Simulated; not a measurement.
# Geometry relaxation, with input and output: Si2N (part 1 of 2)

Si2N (slab, 3 atoms in the cell), computed with DFT PBE+D3(BJ), scalar-relativistic, plane waves, PAW, PAW set soft_1, spin-polarised.

The input holds or restrains some coordinates. Forces given for the steps count only the free coordinates. Figures and captions count atoms from 1; the log counts them from 0 in places.

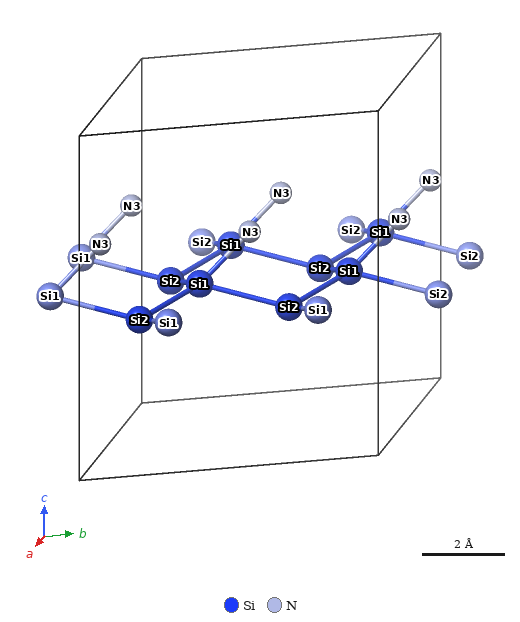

Figure 1. The input geometry (ball-and-stick view of the 2 × 2 repeat of the cell, with the vacuum cut short, seen slightly off an axis; neighbours outside the cell are drawn fainter; atoms are numbered from 1 in the order of the input). An atom can appear more than once, as a periodic image.

Input file:
```yaml
crystal:
  lattice:
    - [3.847525477, 0.0, 0.0]
    - [-1.9237627385, 3.3320548047, 0.0]
    - [0.0, 0.0, 15.9707979058]
  atoms:
    - { symbol: Si, position: [0.3333333333, 0.6666666667, 0.2799357886] }
    - { symbol: Si, position: [0.6666666667, 0.3333333333, 0.250457117] }
    - { symbol: "N", position: [0.3333333333, 1.0, 0.3556190295], spin: 3.0 }
basis:
  ecutwfc: 420
kpoints:
  mp_grid: { grid: [9, 9, 1] }
hamiltonian:
  xc: pbe
  pseudopotentials: { kind: paw, paw: { folder: soft_1 } }
  dispersion: d3bj
scf:
  occupations: { method: gaussian, width: 0.1 }
output:
  forces: true
  eigenvalues: true
  populations: true
magnetization:
  spin_polarized: true
relax:
  adjacent_minimum: "off"
  f_tol: 0.025
  max_steps: 16
  constraints: [{ sites: [0, 1] }, { sites: [2], fix: xy }]
efield:
  axis: 3
  dipole_correction: true
  ramp_width: 0.04
```

Launched with:
```bash
dft run input.yaml --threads 1 --pin off --max-ram 3072MiB --backend cpu --events-out ev --progress --plain --runs-dir out
```

The program's output:
```
Engine: dft, x86_64-unknown-linux-gnu
Pseudopotentials: kind: paw
Pseudopotential: Si, paw, valence charge 4, recommended cutoff 420 eV (normal), [file]
Pseudopotential: N, paw, valence charge 5, recommended cutoff 420 eV (normal), [file]
Functional definition: PBE
  parameter kappa = 0.804
  parameter beta = 0.06672455060314922
  exchange = pbe_x(kappa = kappa, mu = beta*pi^2/3)
  correlation = pbe_c(beta = beta)
Crystal: 3 atoms, lattice volume = 204.748 Å³
Basis set: ecut = 420 eV, 4001 PW (Γ), exchange–correlation on 54×54×216 points (8 copies of the dense FFT grid, shifted against one another)
Bands: 12, of which v1, the nominal top of the filled ones, is band 7 counted from 1 (6 counted from 0)
Symmetry: 1 space group operations
k-points: 41 of 81 (time reversal used)
Non-local potential: Si, projectors of the file, l = 0: 2, l = 1: 2, l = 2: 1
Non-local potential: N, projectors of the file, l = 0: 2, l = 1: 2, l = 2: 1
PAW form: soft (Blöchl's): semilocal exchange-correlation on the pseudo side does not see the compensation charge
PAW one-centre angular grid: Si, 110 points (default); XC on 64 Gauss nodes
PAW one-centre angular grid: N, 110 points (default); XC on 64 Gauss nodes
Initial density: superposition of atomic densities (neutral atoms: chi_scale 0, normalization atom)
Starting moments: Σ|m| = 3 μB on 1 of 3 sites
Initial wavefunctions: pseudopotential atomic-orbital guess
Functional: x = pbe(κ = 0.804, μ = 0.2195149727645171), c = pbe(β = 0.06672455060314922)
SCF iter   1: F=—  HF=-1652.291857 eV  |F-HF|=—  |Δ(HF+E_count)|=         —  Δρ=5.05e-2 (↑1.98e-2 ↓5.05e-2)  dr2=6.89e0  dr2_m=1.93e0  M=1.000 μB ∫|m|=1.391 μB  β_m=0.30  ethr=3.10e-3  p=-0.000 e·Å  D=-5.44e-7 V/Å  ΔV_dip=0.00 eV  dr2_dipole=7.16e-1  V_vac-E_F(+/−)=7.30/7.30 eV  ⟨swp⟩=10.1  Hψ=10199  notcnv=0
efield: sawtooth ramp at fractional position 0.7830 (placed from the atoms, in the widest stretch of the axis that holds none; the zero of the levels goes with the place), width 0.0400; the density the first Hamiltonian is built on has a dipole p = -0.000 e·Å; the dipole correction subtracts the counter field D = -5.44e-7 V/Å, which shifts the + side's vacuum level by +0.00 eV against the − side's; the planar-averaged density in the ramp window peaks in size at 1.1e-6 e/Å³
preconditioner: auto → LDOS  [metal: Δε(μ)=0.021 eV  Ē_g=9.899 eV  σ=0.100 eV  W_gap=0.12  n_scr=8 (ndim 8)  ℏωp=9.0 eV  f_vac=0.633  D(μ)=0.43/eV (n_scr^D=2)]
spin=Collinear: LDOS preconditioning applied to the charge; magnetization (m = ρ↑ − ρ↓) channel mixes plain (no charge-response kernel on spin).
SCF iter   2: F=—  HF=-1652.185101 eV  |F-HF|=—  |Δ(HF+E_count)|=   1.07e-1  Δρ=3.11e-2 (↑1.71e-2 ↓3.11e-2)  dr2=1.52e0  dr2_m=9.50e-1  M=1.000 μB ∫|m|=1.337 μB  β_m=0.30  ethr=3.10e-3  p=-0.107 e·Å  D=-9.47e-2 V/Å  ΔV_dip=1.51 eV  dr2_dipole=1.01e-1  V_vac-E_F(+/−)=7.32/5.81 eV  ⟨swp⟩=3.7  Hψ=2801  notcnv=0  defer=100  κ⁻¹=1.0e0(r=1)
SCF iter   3: F=—  HF=-1652.274540 eV  |F-HF|=—  |Δ(HF+E_count)|=   8.94e-2  Δρ=1.74e-2 (↑1.74e-2 ↓1.70e-2)  dr2=9.82e-2  dr2_m=5.24e-1  M=1.000 μB ∫|m|=1.288 μB  β_m=0.30  ethr=3.10e-3  p=-0.167 e·Å  D=-1.47e-1 V/Å  ΔV_dip=2.35 eV  dr2_dipole=3.99e-3  V_vac-E_F(+/−)=7.10/4.75 eV  ⟨swp⟩=4.2  Hψ=2174  notcnv=0  defer=100  κ⁻¹=1.0e-2(r=2)
SCF iter   4: F=—  HF=-1652.451805 eV  |F-HF|=—  |Δ(HF+E_count)|=   1.77e-1  Δρ=1.44e-2 (↑1.23e-2 ↓1.44e-2)  dr2=8.91e-2  dr2_m=3.28e-1  M=1.000 μB ∫|m|=1.220 μB  β_m=0.30  ethr=7.56e-4  p=-0.134 e·Å  D=-1.18e-1 V/Å  ΔV_dip=1.89 eV  dr2_dipole=1.52e-2  V_vac-E_F(+/−)=6.92/5.03 eV  ⟨swp⟩=3.5  Hψ=2019  notcnv=0  defer=101  κ⁻¹=1.6e-3(r=3)
SCF iter   5: F=—  HF=-1652.544933 eV  |F-HF|=—  |Δ(HF+E_count)|=   9.31e-2  Δρ=1.04e-2 (↑1.04e-2 ↓1.02e-2)  dr2=9.97e-3  dr2_m=1.98e-1  M=1.000 μB ∫|m|=1.180 μB  β_m=0.30  ethr=6.85e-4  p=-0.152 e·Å  D=-1.35e-1 V/Å  ΔV_dip=2.15 eV  dr2_dipole=1.19e-3  V_vac-E_F(+/−)=6.99/4.84 eV  ⟨swp⟩=2.2  Hψ=1480  notcnv=0  defer=98  κ⁻¹=3.2e-4(r=4)
SCF iter   6: F=—  HF=-1652.606617 eV  |F-HF|=—  |Δ(HF+E_count)|=   6.17e-2  Δρ=8.27e-3 (↑7.76e-3 ↓8.27e-3)  dr2=4.03e-3  dr2_m=1.20e-1  M=0.999 μB ∫|m|=1.147 μB  β_m=0.30  ethr=7.67e-5  p=-0.158 e·Å  D=-1.39e-1 V/Å  ΔV_dip=2.22 eV  dr2_dipole=6.28e-4  V_vac-E_F(+/−)=7.08/4.85 eV  ⟨swp⟩=2.3  Hψ=1747  notcnv=0  defer=98  κ⁻¹=4.0e-5(r=5)
SCF iter   7: F=—  HF=-1652.643033 eV  |F-HF|=—  |Δ(HF+E_count)|=   3.64e-2  Δρ=6.45e-3 (↑6.26e-3 ↓6.45e-3)  dr2=7.83e-4  dr2_m=7.57e-2  M=0.997 μB ∫|m|=1.120 μB  β_m=1.20  ethr=3.10e-5  p=-0.162 e·Å  D=-1.43e-1 V/Å  ΔV_dip=2.28 eV  dr2_dipole=1.11e-4  V_vac-E_F(+/−)=7.12/4.84 eV  ⟨swp⟩=2.0  Hψ=1433  notcnv=0  defer=98
Mixer restart at iter 7: flushing history
spin-set hold released at iteration 7 (site moments contracting): the magnetisation degrees of freedom join the quasi-Newton model from the next iteration; the mixer history was flushed
SCF iter   8: F=—  HF=-1652.693366 eV  |F-HF|=—  |Δ(HF+E_count)|=   5.03e-2  Δρ=1.85e-3 (↑1.09e-3 ↓1.85e-3)  dr2=9.01e-3  dr2_m=3.69e-3  M=0.966 μB ∫|m|=1.033 μB  β_m=0.35  ethr=6.02e-6  p=-0.163 e·Å  D=-1.44e-1 V/Å  ΔV_dip=2.29 eV  dr2_dipole=1.40e-3  V_vac-E_F(+/−)=7.17/4.88 eV  ⟨swp⟩=3.2  Hψ=2348  notcnv=0  defer=99
density mixer auto → msr1: a metal under ldos (density of states about μ 0.84 of a free-electron gas's, 8 screened modes)
SCF iter   9: F=—  HF=-1652.701131 eV  |F-HF|=—  |Δ(HF+E_count)|=   7.77e-3  Δρ=1.28e-3 (↑9.19e-4 ↓1.28e-3)  dr2=2.96e-3  dr2_m=2.05e-3  M=0.959 μB ∫|m|=1.016 μB  β_m=0.67  ethr=6.02e-6  p=-0.166 e·Å  D=-1.47e-1 V/Å  ΔV_dip=2.35 eV  dr2_dipole=3.63e-4  V_vac-E_F(+/−)=7.20/4.86 eV  ⟨swp⟩=2.0  Hψ=1592  notcnv=0  defer=99
SCF iter  10: F=—  HF=-1652.710996 eV  |F-HF|=—  |Δ(HF+E_count)|=   9.87e-3  Δρ=3.99e-4 (↑3.02e-4 ↓3.99e-4)  dr2=3.37e-4  dr2_m=2.15e-4  M=0.936 μB ∫|m|=0.969 μB  β_m=0.76  ethr=6.02e-6  p=-0.170 e·Å  D=-1.50e-1 V/Å  ΔV_dip=2.39 eV  dr2_dipole=6.14e-5  V_vac-E_F(+/−)=7.24/4.84 eV  ⟨swp⟩=3.8  Hψ=1897  notcnv=0  defer=99
SCF iter  11: F=—  HF=-1652.711427 eV  |F-HF|=—  |Δ(HF+E_count)|=   4.31e-4  Δρ=1.80e-4 (↑1.64e-4 ↓1.80e-4)  dr2=9.29e-6  dr2_m=5.33e-5  M=0.929 μB ∫|m|=0.959 μB  β_m=0.88  ethr=2.59e-6  p=-0.171 e·Å  D=-1.51e-1 V/Å  ΔV_dip=2.42 eV  dr2_dipole=2.56e-7  V_vac-E_F(+/−)=7.24/4.83 eV  ⟨swp⟩=2.0  Hψ=1471  notcnv=0  defer=99
SCF iter  12: F=—  HF=-1652.711540 eV  |F-HF|=—  |Δ(HF+E_count)|=   1.12e-4  Δρ=7.45e-5 (↑4.74e-5 ↓7.45e-5)  dr2=1.63e-5  dr2_m=5.68e-6  M=0.924 μB ∫|m|=0.952 μB  β_m=0.87  ethr=7.15e-8  p=-0.171 e·Å  D=-1.51e-1 V/Å  ΔV_dip=2.41 eV  dr2_dipole=1.99e-6  V_vac-E_F(+/−)=7.24/4.83 eV  ⟨swp⟩=16.1  Hψ=8977  notcnv=0
SCF iter  13: F=—  HF=-1652.711545 eV  |F-HF|=—  |Δ(HF+E_count)|=   5.59e-6  Δρ=1.84e-5 (↑1.69e-5 ↓1.84e-5)  dr2=1.34e-6  dr2_m=4.17e-7  M=0.923 μB ∫|m|=0.950 μB  β_m=0.93  ethr=7.15e-8  p=-0.171 e·Å  D=-1.51e-1 V/Å  ΔV_dip=2.42 eV  dr2_dipole=1.47e-7  V_vac-E_F(+/−)=7.24/4.82 eV  ⟨swp⟩=7.3  Hψ=5664  notcnv=0
SCF iter  14: F=-1652.711546 eV  HF=-1652.711546 eV  |F-HF|=3.41e-8  |Δ(HF+E_count)|=   8.04e-7  Δρ=6.40e-6 (↑4.56e-6 ↓6.40e-6)  dr2=1.31e-7  dr2_m=4.31e-8  M=0.922 μB ∫|m|=0.950 μB  ethr=1.03e-8  p=-0.171 e·Å  D=-1.51e-1 V/Å  ΔV_dip=2.42 eV  dr2_dipole=1.26e-8  V_vac-E_F(+/−)=7.24/4.82 eV  ⟨swp⟩=6.3  Hψ=4333  notcnv=0
SCF 1 converged in 14 iterations: F = -1652.711546 eV  dr2 = 1.31e-7
  greatest PAW one-centre occupation: 0.839 electrons in one spin orbital (limit 2), on the N atom at site 2 (counted from 0), in its partial waves of l = 0
relax step   1: F+E_penalty+E_count = -1652.71154595 eV  Δ(F+E_penalty+E_count) = +0.000e0 eV  max|allowed force component| = 2.222e0 eV/Å  Δτ_max = 0.0000 Å  (14 SCF iters, dr2 threshold 1.56e-5 eV, accepted)
Initial density: handed on by an earlier stage of this run
Starting moments: Σ|m| = 3 μB on 1 of 3 sites; this step starts from the density that it was given
Initial wavefunctions: those handed on with the density
iter 1 solved again at ethr=6.21e-4 eV; its pass at ethr=3.10e-3 eV (dr2=8.07e-2 eV) is discarded
```

Timing: a run of the calculation behind this (3 atoms in its input) took 8.3 min of wall time on one thread of Intel Xeon 6975P-C (Granite Rapids). The host was shared, and the program was a development build.
